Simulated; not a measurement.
# Molecular dynamics, with input and output: C$_{2}$H$_{7}$BO$_{2}$S (part 3 of 4)

The same run, continued: C$_{2}$H$_{7}$BO$_{2}$S, SMILES BSC(O)OC; RKS BHLYP-D4/STO-3G. It belongs to a series of runs on one base structure; here: dynamics from the start.

Geometry of the input (Å):
```
B  0.5652  -2.2629  0.4854
S  -0.6833  -1.4011  -0.3329
C  0.2038  0.1762  -0.8255
O  0.4637  0.2265  -2.2303
O  -0.5938  1.3377  -0.5125
C  -0.6419  1.5302  0.9229
H  1.6230  -1.8084  0.6350
H  0.3215  -3.3184  0.9006
H  1.1867  0.1874  -0.3098
H  -0.4287  0.5123  -2.6057
H  -1.2518  2.4233  1.1043
H  0.3615  1.6899  1.3480
H  -1.1053  0.6726  1.4354
```

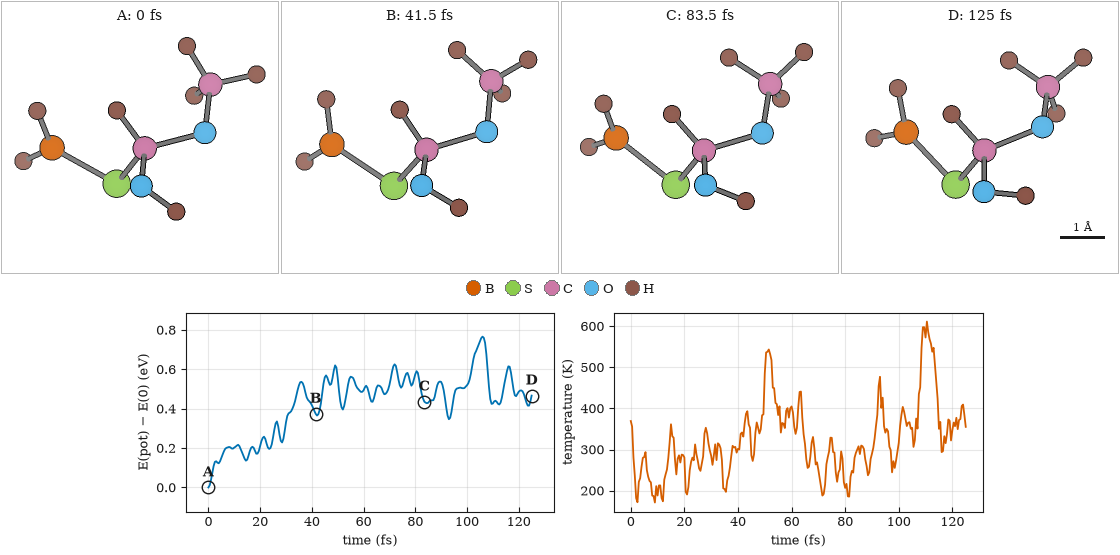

*Frames of the molecular dynamics (ball-and-stick, seen at a tilt) above the curves, on which the letters mark them.*

The trajectory kept here has 251 frames over 125 fs. The temperature starts at 369 K, ranges from 171 to 611 K and averages 340 K over the second half. The potential energy ends 0.466 eV above its first value. After an unweighted best fit of the last frame on the first, the root-mean-square displacement is 0.44 Å, and H12 has moved furthest (0.82 Å).

```
Total energy: -17579.87973336 eV, -646.0486641304 hartree
Atom 0 at     0.451975    -1.783442     0.802651 Å, force    -0.573822    -2.061554     1.048915 eV/Å
Atom 1 at    -0.745486    -1.231515    -0.325331 Å, force    -0.712091    -1.338354     0.858853 eV/Å
Atom 2 at     0.099638     0.238968    -0.968923 Å, force     1.506823     0.663490     0.197994 eV/Å
Atom 3 at     0.062904     0.221454    -2.419204 Å, force     0.908411    -0.770418     1.025475 eV/Å
Atom 4 at    -0.409799     1.526183    -0.529807 Å, force     0.167899    -0.189012    -1.437193 eV/Å
Atom 5 at    -0.462923     1.619387     0.904596 Å, force    -0.387031    -0.754049    -0.139978 eV/Å
Atom 6 at     1.445905    -1.286508     1.065598 Å, force     0.502588     0.886358    -0.393323 eV/Å
Atom 7 at     0.327059    -2.803503     1.432768 Å, force    -0.498169     1.054852    -0.924740 eV/Å
Atom 8 at     1.140189     0.064212    -0.546962 Å, force    -0.459706     0.867876    -1.050672 eV/Å
Atom 9 at    -0.467230     1.029093    -2.623311 Å, force    -0.703426     1.091078    -0.139514 eV/Å
Atom 10 at    -0.402468     2.677472     1.155550 Å, force    -0.454556     0.361395     0.159895 eV/Å
Atom 11 at     0.404668     1.136761     1.366335 Å, force    -0.016018    -0.289567     0.303749 eV/Å
Atom 12 at    -1.420515     1.143834     1.229102 Å, force     0.719096     0.477906     0.490540 eV/Å
Dipole moment:    -0.085853     0.332387     0.167986 e Å
Checks for a lower state left out: stability, starts, cluster_reference, orbital_swaps, neighbouring_geometries, increment
```

Trajectory as extended XYZ (Å, eV, eV/Å), 35 of the 251 frames kept, from step=0 to step=250:
```
13
Properties=species:S:1:pos:R:3:forces:R:3 step=0 time_fs=0.0 energy=-17580.34605 temperature=369.2
B     0.5652   -2.2629    0.4854    0.0019  -0.0038  -0.0035
S    -0.6833   -1.4011   -0.3329    0.0011   0.0002  -0.0005
C     0.2038    0.1762   -0.8255   -0.0003   0.0001   0.0025
O     0.4637    0.2265   -2.2303    0.0023  -0.0005  -0.0007
O    -0.5938    1.3377   -0.5125   -0.0010   0.0013  -0.0003
C    -0.6419    1.5302    0.9229   -0.0008  -0.0006  -0.0001
H     1.6230   -1.8084    0.6350   -0.0010   0.0025   0.0010
H     0.3215   -3.3184    0.9006   -0.0018  -0.0014   0.0027
H     1.1867    0.1874   -0.3098    0.0005   0.0013  -0.0008
H    -0.4287    0.5123   -2.6057   -0.0021   0.0002  -0.0011
H    -1.2518    2.4233    1.1043    0.0015   0.0004   0.0002
H     0.3615    1.6899    1.3480    0.0001   0.0009  -0.0001
H    -1.1053    0.6726    1.4354   -0.0004  -0.0008   0.0007
13
Properties=species:S:1:pos:R:3:forces:R:3 step=7 time_fs=3.5 energy=-17580.22017 temperature=230.2
B     0.5734   -2.2430    0.5088    0.1452   0.3331   0.1596
S    -0.6975   -1.3951   -0.3266    0.7663  -0.2681   0.2628
C     0.2172    0.1562   -0.8242    0.7663   0.5119   0.6260
O     0.4693    0.2066   -2.2361   -0.1768   0.0294   0.3515
O    -0.5917    1.3253   -0.5189   -0.1004  -0.3887  -0.0532
C    -0.6487    1.5386    0.9224   -0.1563   1.1456  -1.2337
H     1.6575   -1.7827    0.6869   -0.8781  -0.3277  -0.2541
H     0.2962   -3.2801    0.9559    0.1468   0.0018  -0.0446
H     1.2259    0.1832   -0.2812   -1.1381  -0.0950  -0.6904
H    -0.4377    0.4973   -2.5735    0.0836   0.0129  -0.2084
H    -1.1956    2.4896    1.0490   -0.0582  -0.3699   0.0864
H     0.3681    1.7186    1.2592    0.4601  -0.3046   0.8317
H    -1.1637    0.7426    1.4675    0.1397  -0.2807   0.1665
13
Properties=species:S:1:pos:R:3:forces:R:3 step=15 time_fs=7.5 energy=-17580.14273 temperature=220.1
B     0.5862   -2.2039    0.5400   -1.8575  -0.4246  -0.0118
S    -0.6996   -1.3866   -0.3099    1.1968  -0.1717   0.1499
C     0.2329    0.1596   -0.8272   -1.9351   0.0776  -0.4102
O     0.4815    0.1902   -2.2470    0.8849  -0.1949   1.0483
O    -0.5763    1.3112   -0.5174   -0.6956   0.1523  -0.8979
C    -0.6421    1.5632    0.9027    1.2834  -0.2071  -0.5712
H     1.6159   -1.7706    0.7476    0.7627   0.4243  -0.0918
H     0.2749   -3.2228    1.0000    0.2583  -0.1245  -0.0009
H     1.1423    0.2026   -0.2520    1.5020  -0.1884   0.2194
H    -0.4046    0.4838   -2.5902   -0.7515   0.2759  -0.3567
H    -1.1399    2.5311    0.9857   -0.1818   0.0653   0.4364
H     0.3999    1.6263    1.2495   -0.0745   0.3433   0.5982
H    -1.1334    0.7777    1.4912   -0.3922  -0.0274  -0.1117
13
Properties=species:S:1:pos:R:3:forces:R:3 step=22 time_fs=11.0 energy=-17580.13334 temperature=212.7
B     0.5958   -2.1825    0.5640   -1.4189  -0.6134   0.0345
S    -0.6947   -1.3835   -0.2988    1.3108  -0.0159   0.0794
C     0.2349    0.1707   -0.8382   -0.1719  -0.3556   0.7929
O     0.4927    0.1732   -2.2620   -0.6749   0.4357   0.4797
O    -0.5698    1.3142   -0.5250   -0.5430   0.4345  -0.9139
C    -0.6261    1.5776    0.8905    1.3032  -0.7899  -0.2955
H     1.6408   -1.7362    0.7864    0.0556   0.1229  -0.1810
H     0.2786   -3.2322    0.9825    0.4518   0.2857  -0.0061
H     1.1840    0.1961   -0.2187   -0.3725  -0.0927  -1.1282
H    -0.4107    0.4856   -2.6493    0.9059  -0.3031   0.5630
H    -1.0569    2.5621    0.9737   -0.4556   0.6473   0.4191
H     0.3952    1.5716    1.2911    0.1694   0.3660   0.2799
H    -1.1701    0.8315    1.4784   -0.5601  -0.1217  -0.1237
13
Properties=species:S:1:pos:R:3:forces:R:3 step=29 time_fs=14.5 energy=-17580.21005 temperature=317.1
B     0.5869   -2.1706    0.5838   -0.7765  -0.6367  -0.1908
S    -0.6836   -1.3787   -0.2973    0.9004   0.1685   0.0022
C     0.2212    0.1831   -0.8419   -0.4110  -0.1105  -0.2391
O     0.4908    0.1692   -2.2736    0.4673  -0.0409   1.4341
O    -0.5712    1.3426   -0.5335   -0.3649   0.1112  -0.5239
C    -0.6086    1.5911    0.8925    0.0682   0.1001   0.0764
H     1.6285   -1.7012    0.7945   -0.0700   0.0299  -0.0656
H     0.3124   -3.2539    0.9447    0.3302   0.4176   0.1213
H     1.1720    0.2533   -0.2790    0.3290  -0.3768  -0.3087
H    -0.3664    0.5125   -2.6546   -0.5965   0.2094  -0.1588
H    -1.0216    2.6116    0.9668    0.2763  -0.1727   0.3280
H     0.4147    1.5358    1.3267   -0.5203   0.2074  -0.0050
H    -1.2794    0.9097    1.4657    0.3677   0.0935  -0.4702
13
Properties=species:S:1:pos:R:3:forces:R:3 step=37 time_fs=18.5 energy=-17580.17459 temperature=268.4
B     0.5636   -2.1527    0.6058    0.0592   0.5368  -0.7842
S    -0.6730   -1.3711   -0.3033    0.0846   0.2884  -0.0632
C     0.1975    0.1987   -0.8413    0.1251   0.1353  -0.7690
O     0.4771    0.1695   -2.2704   -0.8637   0.4367   0.7287
O    -0.5651    1.3899   -0.5411    0.1154  -0.3204   0.2513
C    -0.5834    1.6066    0.9048   -1.0890   0.8005  -0.3935
H     1.5857   -1.6531    0.8008    0.1507   0.0930   0.1466
H     0.3639   -3.2287    0.9009   -0.1432  -0.8258   0.6170
H     1.1842    0.2703   -0.3628    0.3695  -0.3820   0.4070
H    -0.3855    0.5510   -2.6541    0.3223  -0.2052   0.0663
H    -0.9698    2.6335    1.0127    0.5657   0.0582   0.0874
H     0.3970    1.5007    1.3973   -0.1275  -0.0219  -0.1619
H    -1.3529    1.0079    1.4210    0.4308  -0.5935  -0.1324
13
Properties=species:S:1:pos:R:3:forces:R:3 step=44 time_fs=22.0 energy=-17580.09906 temperature=249.6
B     0.5416   -2.1337    0.6138    0.6318  -0.9665   0.2955
S    -0.6754   -1.3710   -0.3087   -0.4105   0.5134  -0.2848
C     0.1840    0.2179   -0.8475    2.4264   0.0126   0.6749
O     0.4577    0.1730   -2.2592    0.1732   0.0785   0.4785
O    -0.5553    1.4192   -0.5462    0.2768  -0.1614   0.8676
C    -0.5717    1.6349    0.9206   -0.9624  -0.7958  -1.6925
H     1.5563   -1.6135    0.8396   -0.0513   0.0370   0.0104
H     0.3865   -3.2467    0.9769   -0.1149   0.7084  -0.0637
H     1.2473    0.2647   -0.3520   -1.9891  -0.3432  -0.6442
H    -0.3748    0.5435   -2.6702   -0.5422   0.1724  -0.1689
H    -0.8945    2.6445    1.0363   -0.1752   1.4614   0.2342
H     0.3779    1.4931    1.4263    0.5491  -0.2546   0.0328
H    -1.3609    1.0239    1.3717    0.1882  -0.4622   0.2601
13
Properties=species:S:1:pos:R:3:forces:R:3 step=51 time_fs=25.5 energy=-17580.05247 temperature=254.0
B     0.5325   -2.1399    0.6283    0.3882   0.1783   0.1462
S    -0.6817   -1.3804   -0.3147   -0.0442   0.5983  -0.1934
C     0.1899    0.2242   -0.8333   -1.5647  -0.2337  -1.0845
O     0.4368    0.1794   -2.2504   -0.1315   0.2897  -0.1779
O    -0.5446    1.4316   -0.5520    0.2016   0.3738   1.3982
C    -0.5665    1.6702    0.9245   -1.4651   0.2554  -0.4724
H     1.5161   -1.6052    0.9370    0.0088   0.0864  -0.1625
H     0.3735   -3.2201    0.9874   -0.2346  -0.3247   0.1542
H     1.1528    0.2476   -0.3643    1.5115  -0.1934   0.8507
H    -0.4077    0.5460   -2.6860    0.2455  -0.1816   0.6045
H    -0.8367    2.7744    1.0981    0.5029  -1.9056  -0.4148
H     0.3961    1.4320    1.4467   -0.6652   0.1510  -0.5677
H    -1.4076    1.0189    1.3353    1.2468   0.9062  -0.0805
13
Properties=species:S:1:pos:R:3:forces:R:3 step=59 time_fs=29.5 energy=-17580.05981 temperature=297.7
B     0.5294   -2.1568    0.6483   -1.0062  -0.8777  -0.2693
S    -0.6867   -1.3911   -0.3253    0.2717   0.2416   0.1401
C     0.1652    0.2243   -0.8192    1.3502  -0.4990   0.0459
O     0.4134    0.1854   -2.2549    0.7720  -0.1384   1.3295
O    -0.5270    1.4353   -0.5477   -0.9764   1.1432   0.7242
C    -0.5779    1.7012    0.9089    1.6974  -1.4138  -1.2601
H     1.4612   -1.6208    1.0188    0.7399   0.4951   0.0864
H     0.3683   -3.2859    0.9496   -0.0620   0.6379  -0.0644
H     1.1503    0.2666   -0.2631   -0.4563  -0.4470  -0.7309
H    -0.4371    0.5477   -2.6209   -0.8043   0.3471  -0.2858
H    -0.6878    2.7591    1.1239   -0.4822   0.4306  -0.2921
H     0.3655    1.3669    1.3723    0.0220   0.2197  -0.0065
H    -1.3452    1.0866    1.3472   -1.0656  -0.1394   0.5831
13
Properties=species:S:1:pos:R:3:forces:R:3 step=66 time_fs=33.0 energy=-17579.92931 temperature=312.0
B     0.5340   -2.1809    0.6685   -0.6637   0.8142  -0.7143
S    -0.6948   -1.3950   -0.3281    0.7035  -0.2217   0.6049
C     0.1489    0.2091   -0.8113    1.7232   0.2172   0.5589
O     0.4052    0.1817   -2.2562   -1.0528   0.6491   1.1771
O    -0.5316    1.4405   -0.5293   -1.4642   0.3535  -1.2597
C    -0.5779    1.7206    0.8728    0.7017  -1.3696   1.4932
H     1.4831   -1.5972    1.0410   -0.2758  -0.3185  -0.2100
H     0.3391   -3.2974    0.9288    0.0744   0.1177   0.2202
H     1.1163    0.2966   -0.2075   -0.5563  -0.7916  -1.1762
H    -0.4887    0.5723   -2.5844    0.8544  -0.3349   0.0565
H    -0.5891    2.7971    1.0779   -0.5259   0.0951  -0.4025
H     0.3593    1.3473    1.3042    0.2224   0.1142   0.4425
H    -1.3826    1.1810    1.4450    0.2591   0.6754  -0.7906
13
Properties=species:S:1:pos:R:3:forces:R:3 step=74 time_fs=37.0 energy=-17579.83547 temperature=256.4
B     0.5371   -2.1938    0.6755   -1.2099   1.2647  -0.7151
S    -0.6950   -1.3948   -0.3210    0.5120  -0.6372   0.5423
C     0.1345    0.1888   -0.8246   -1.0673   1.0864  -0.2315
O     0.4008    0.1887   -2.2509    0.5508  -0.0987   1.2529
O    -0.5555    1.4469   -0.5164   -1.0861  -1.2035  -2.8272
C    -0.5641    1.7263    0.8534    2.7409   1.4592   2.0592
H     1.4642   -1.5867    1.0527   -0.0360  -0.4479  -0.1896
H     0.2727   -3.2821    0.9779    0.2859  -0.0192   0.1940
H     1.0235    0.2805   -0.2353    2.0172  -0.5762   0.2249
H    -0.4515    0.5701   -2.6003   -0.6182   0.2757  -0.3421
H    -0.5336    2.8413    0.9619   -0.5847  -0.8114  -0.0554
H     0.4091    1.3967    1.3025   -0.7236   0.0635   0.0551
H    -1.3597    1.3082    1.4614   -0.7810  -0.3554   0.0325
13
Properties=species:S:1:pos:R:3:forces:R:3 step=81 time_fs=40.5 energy=-17579.94229 temperature=300.2
B     0.5305   -2.1875    0.6649   -2.1112   0.2295  -0.0908
S    -0.7035   -1.3933   -0.3100    0.4321  -0.3353   0.1960
C     0.1243    0.1985   -0.8382    1.1913   0.6787   0.9514
O     0.4071    0.1985   -2.2490   -0.7151   0.3152   0.3541
O    -0.5813    1.4462   -0.5348    0.0556  -1.6122  -1.1794
C    -0.5192    1.7304    0.8672   -0.4598   0.8530  -0.7151
H     1.4291   -1.5923    1.0577    0.7016  -0.0746  -0.0792
H     0.2077   -3.2540    1.0611    0.5868   0.5327  -0.2427
H     1.0995    0.2472   -0.2792   -0.2960  -0.3167  -0.5578
H    -0.4600    0.5942   -2.6017    0.3384  -0.1592  -0.1744
H    -0.5276    2.7984    0.8843   -0.4651   1.4859   0.4250
H     0.3958    1.4788    1.3476    1.3084  -1.0431   0.6069
H    -1.3719    1.3634    1.4176   -0.5672  -0.5540   0.5059
13
Properties=species:S:1:pos:R:3:forces:R:3 step=88 time_fs=44.0 energy=-17579.86894 temperature=361.2
B     0.5062   -2.1725    0.6488   -0.9251  -0.0031   0.9568
S    -0.7108   -1.3884   -0.3017    0.0707   0.3661  -0.2353
C     0.1151    0.2207   -0.8389    1.6959  -0.6321  -0.3237
O     0.4042    0.2181   -2.2482   -0.8544   0.1609  -0.1065
O    -0.5857    1.4343   -0.5630    0.4029  -0.3295   1.6694
C    -0.4823    1.7397    0.8935   -1.4061   1.3884  -0.5684
H     1.4703   -1.6263    1.0297   -0.0643  -0.3463  -0.4447
H     0.1453   -3.2073    1.1106    0.6687   0.5886  -0.4485
H     1.1320    0.2337   -0.3833   -0.2573  -0.1385   0.3753
H    -0.4437    0.6340   -2.6190    0.2290  -0.1629  -0.1570
H    -0.5590    2.8583    0.8660    0.2186  -0.8011   0.5445
H     0.4626    1.4603    1.4654   -1.3278  -0.1171  -1.1600
H    -1.4443    1.3805    1.3793    1.5492   0.0265  -0.1020
13
Properties=species:S:1:pos:R:3:forces:R:3 step=96 time_fs=48.0 energy=-17579.79027 temperature=339.1
B     0.4796   -2.1429    0.6518    0.1709  -0.1773   0.7854
S    -0.7253   -1.3809   -0.2866   -0.1524   1.1379  -0.5205
C     0.1253    0.2403   -0.8422    1.1644  -1.3345  -0.7287
O     0.3770    0.2508   -2.2461    1.2193  -0.8884  -0.1836
O    -0.5826    1.4282   -0.5662    0.5308   0.6866   2.8062
C    -0.4585    1.7571    0.9201   -1.7130  -0.2092  -3.2829
H     1.5332   -1.7148    0.9275   -0.2872   0.0459  -0.3538
H     0.1337   -3.1360    1.1444    0.2357  -0.1501  -0.0759
H     1.1596    0.2026   -0.4196   -0.4058   0.1043   0.4247
H    -0.4065    0.6698   -2.6737   -1.2550   0.5140  -0.1110
H    -0.5819    2.8147    0.9016    0.4443   1.6217   0.3557
H     0.4249    1.4608    1.4767    0.4130  -0.4589  -0.2198
H    -1.3909    1.4092    1.3310   -0.3652  -0.8919   1.1043
13
Properties=species:S:1:pos:R:3:forces:R:3 step=103 time_fs=51.5 energy=-17579.93991 temperature=543.3
B     0.4561   -2.1057    0.6623    0.9151  -0.7586   0.2684
S    -0.7420   -1.3678   -0.2685   -0.4898   1.7995  -0.8631
C     0.1447    0.2496   -0.8499    0.6350  -1.4997  -0.2518
O     0.3547    0.2741   -2.2625   -0.3970   0.0559  -0.7943
O    -0.5771    1.4360   -0.5616    0.6204   0.9473   2.6561
C    -0.4567    1.7723    0.9198   -2.5578  -0.5121  -2.5572
H     1.5697   -1.7813    0.7993   -0.3720   0.3491  -0.0438
H     0.1236   -3.1009    1.1265    0.0370  -0.4339   0.3812
H     1.1734    0.1395   -0.3935   -0.7185   0.5825  -0.1105
H    -0.4529    0.7743   -2.6533    0.5730  -0.4804   0.7954
H    -0.5279    2.8593    0.9991    0.2291   0.1769   0.0196
H     0.4178    1.3894    1.4075    1.0599  -0.3516   0.2186
H    -1.3669    1.3398    1.3798    0.4656   0.1252   0.2812
13
Properties=species:S:1:pos:R:3:forces:R:3 step=110 time_fs=55.0 energy=-17579.78369 temperature=383.8
B     0.4496   -2.0739    0.6796   -0.4178  -1.7609  -0.2376
S    -0.7642   -1.3485   -0.2539   -0.1963   1.9793  -0.7273
C     0.1496    0.2522   -0.8597    0.4207  -1.4354   0.1669
O     0.3367    0.2997   -2.2727   -0.9440   0.2727  -0.2991
O    -0.5718    1.4494   -0.5541    0.1611   0.8230   1.7901
C    -0.4806    1.7783    0.8979    0.7873  -1.8100   1.2876
H     1.5584   -1.8007    0.6682    0.5054   0.5619   0.3474
H     0.0891   -3.0844    1.1441    0.4038   0.2665   0.3205
H     1.1786    0.1354   -0.4228   -0.5520   0.5600   0.1382
H    -0.4863    0.8438   -2.5440    0.5854  -0.4166  -0.0785
H    -0.4913    2.9020    1.0844   -0.0042  -1.5894  -0.6035
H     0.4866    1.2928    1.3479   -1.8369   1.5021  -0.9641
H    -1.3329    1.2745    1.4887    1.0875   1.0469  -1.1406
13
Properties=species:S:1:pos:R:3:forces:R:3 step=118 time_fs=59.0 energy=-17579.86082 temperature=377.5
B     0.4344   -2.0619    0.6909    0.3862  -1.0128  -0.5825
S    -0.7892   -1.3280   -0.2514    0.1666   1.7033  -0.5263
C     0.1549    0.2468   -0.8722   -0.8991  -0.2729   0.7261
O     0.3149    0.3288   -2.2823    0.1036  -0.4929   0.3414
O    -0.5623    1.4768   -0.5364   -0.3751  -0.1802  -0.1687
C    -0.5053    1.7688    0.8870    1.2023  -2.8997  -0.0177
H     1.5583   -1.7279    0.5849   -0.5072  -0.0174   0.6085
H     0.0974   -3.0547    1.2216    0.4698   0.4605   0.1270
H     1.1501    0.1890   -0.4075    0.3518   0.0478   0.2756
H    -0.4683    0.9149   -2.4671   -0.5945   0.4773  -0.7975
H    -0.4553    2.7969    1.1117   -0.2508   2.1382  -0.1980
H     0.4228    1.3265    1.2297    0.7359   0.1087   0.6551
H    -1.2564    1.2973    1.5274   -0.7894  -0.0598  -0.4432
```

The BHLYP-D4/STO-3G dynamics run behind this (13 atoms in its input) took 9.4 min of wall time on one thread of Arm Neoverse V1, with a peak memory of 0.095 GiB. Launch command: `dft run input.yaml --threads 1 --pin off --max-ram 2048MiB --backend cpu --events-out ev --progress --plain --runs-dir out`. The host was shared, and the program was a development build.
